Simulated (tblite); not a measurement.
# Run report: C2H4FGa, frequency calculation

- system: C2H4FGa
- method: GFN2-xTB, R-SCC (tblite 0.8.0)

The geometry was optimised with GFN2-xTB.

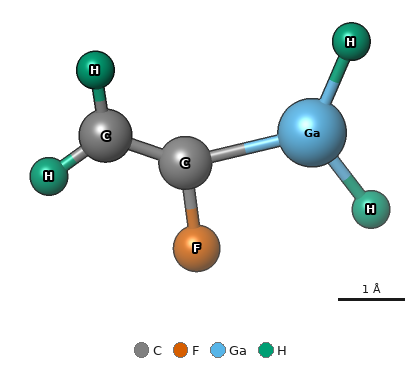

Fig. 1: The input geometry (ball-and-stick view, seen at a tilt). Sticks mark near contacts. Bond lengths as drawn: C–C 1.32 Å, C–F 1.40 Å, C–Ga 2.00 Å, C–H 1.08 Å and Ga–H 1.56 to 1.58 Å.

Input file (xtb_job.py):
```python
"""GFN2-xTB harmonic vibrations"""
import json
import numpy as np
from tblite.interface import Calculator
from tblite.interface import symbols_to_numbers
from ase.data import atomic_masses

symbols = list(map(str, np.loadtxt("start.xyz", skiprows=2, usecols=0, dtype=str, ndmin=1)))
numbers = np.array(symbols_to_numbers(symbols))
positions = np.loadtxt("start.xyz", skiprows=2, usecols=(1, 2, 3), ndmin=2) / 0.529177210903

calculator = Calculator("GFN2-xTB", numbers, positions, charge=0, uhf=0)
calculator.set("verbosity", 0)
calculator.set("accuracy", 0.01)
res = calculator.singlepoint()
h = 0.005  # bohr
n = positions.size
H, D = np.zeros((n, n)), np.zeros((n, 3))
for a in range(n):
    g, d = [], []
    for sign in (1, -1):
        x = positions.ravel().copy()
        x[a] += sign * h
        calculator.update(x.reshape(-1, 3))
        y = calculator.singlepoint()
        g.append(y.get('gradient').ravel())
        d.append(y.get('dipole'))
    H[a], D[a] = (g[0] - g[1]) / (2 * h), (d[0] - d[1]) / (2 * h)
mass = np.repeat(atomic_masses[numbers], 3)
H = (H + H.T) / 2 / np.sqrt(np.outer(mass, mass))
# project out translations and rotations
com = positions - atomic_masses[numbers] @ positions / atomic_masses[numbers].sum()
T = [np.tile(v, len(numbers)) for v in np.eye(3)] + [np.cross(com, v).ravel() for v in np.eye(3)]
U, sv, _ = np.linalg.svd((np.array(T) * np.sqrt(mass)).T)
Q = U[:, (sv > 1e-3 * sv.max()).sum():]
w, V = np.linalg.eigh(Q.T @ H @ Q)
freq = np.sign(w) * np.sqrt(np.abs(w)) * 5140.487
inten = (((Q @ V).T / np.sqrt(mass)) @ D) ** 2
inten = inten.sum(axis=1) * 974.88
print(f"E = {res.get('energy'):.8f} Eh, max gradient {np.abs(res.get('gradient')).max():.2e} Eh/bohr")
print("mode   frequency/cm^-1   IR/(km/mol)")
for i, (v, s) in enumerate(zip(freq, inten), 1):
    print(f"{i:4d} {v:14.2f} {s:14.3f}")
zpe = freq[freq > 0].sum() / 2 / 219474.63
print(f"imaginary modes: {(freq < -10).sum()}, zero-point energy {zpe:.6f} Eh = {zpe * 627.5095:.4f} kcal/mol")
out = {k: np.asarray(res.get(k)).tolist() for k in ("energy", "gradient", "charges", "dipole", "orbital-energies", "orbital-occupations")}
out.update(symbols=symbols, positions=(positions * 0.529177210903).tolist(), frequencies=freq.tolist(), intensities=inten.tolist(), zpe=zpe)
json.dump(out, open("results.json", "w"))
```

File start.xyz:
```
8
start geometry
C      1.162930     0.929905     0.591364
C      0.162532     0.391280    -0.080897
F     -0.413559     1.131428    -1.119008
Ga    -1.035395    -1.200186    -0.295702
H      1.620006     0.376196     1.394400
H      1.551765     1.913661     0.372152
H     -2.075378    -1.031704    -1.447062
H     -0.972901    -2.510591     0.584763
```

Run on 1 thread of Intel Xeon @ 2.50GHz (Skylake/Cascade Lake), 189 GiB of memory available, shared host.

Run as:
```bash
python xtb_job.py
```

Output:
```
E = -12.17880448 Eh, max gradient 2.36e-05 Eh/bohr
mode   frequency/cm^-1   IR/(km/mol)
   1         110.99          0.314
   2         139.82          2.031
   3         209.01          0.502
   4         293.39         30.168
   5         414.05        118.473
   6         432.93        192.008
   7         520.67          3.281
   8         678.44        289.854
   9         723.20          9.222
  10         840.59         90.416
  11         886.63         44.176
  12        1048.09         61.546
  13        1349.88          0.830
  14        1579.50        339.074
  15        1659.89         40.295
  16        1672.73        592.579
  17        3065.29          8.798
  18        3116.79         14.237
imaginary modes: 0, zero-point energy 0.042697 Eh = 26.7929 kcal/mol
```

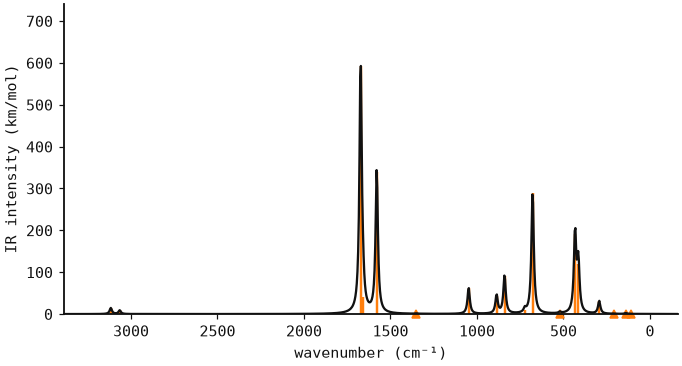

Fig. 2: Harmonic infrared spectrum, unscaled: sticks (degenerate modes added up, dark ones marked on the axis) with a Lorentzian envelope of 16 cm⁻¹ full width, scaled to the tallest stick. 18 modes from 111 to 3117 cm⁻¹, none imaginary. The strongest line is at 1673 cm⁻¹ (593 km/mol).

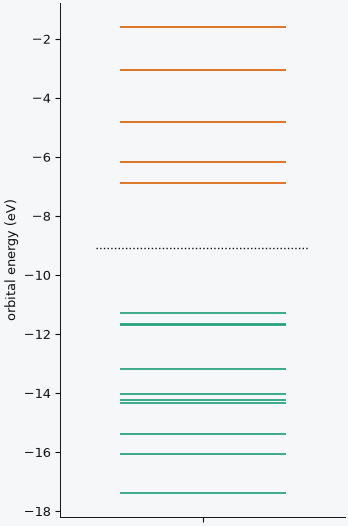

Fig. 3: Orbital energies near the frontier; the dotted line parts filled from empty levels, and levels within 0.02 eV of each other stand side by side. Highest filled −11.27 eV, lowest empty −6.89 eV, 4.38 eV apart.

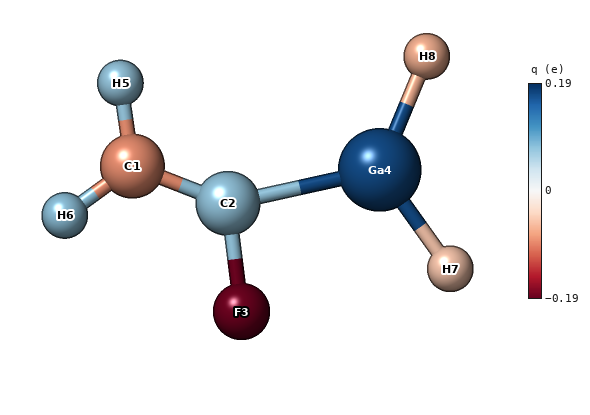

Fig. 4: Mulliken charges, as the colour of each atom (ball-and-stick view, seen on its broad side; atoms are numbered from 1 in the order of the input). By element: C −0.09 to +0.07, F −0.18, Ga +0.17 and H −0.07 to +0.08 e.

Results in brief:

```json
{"quantity": "outcome", "value": "converged"}
{"quantity": "total energy", "value": "−12.178804 hartree"}
{"quantity": "basis functions", "value": "25"}
{"quantity": "largest force", "value": "0.001 eV/Å"}
{"quantity": "HOMO", "value": "−11.27 eV"}
{"quantity": "LUMO", "value": "−6.89 eV"}
{"quantity": "zero-point energy", "value": "0.042697 hartree"}
{"quantity": "dipole moment", "value": "1.72 D"}
{"quantity": "wavenumbers, lowest and highest", "value": "111 and 3117 cm⁻¹"}
{"quantity": "wall time", "value": "0.71 s"}
{"quantity": "peak memory", "value": "0.067 GiB"}
```
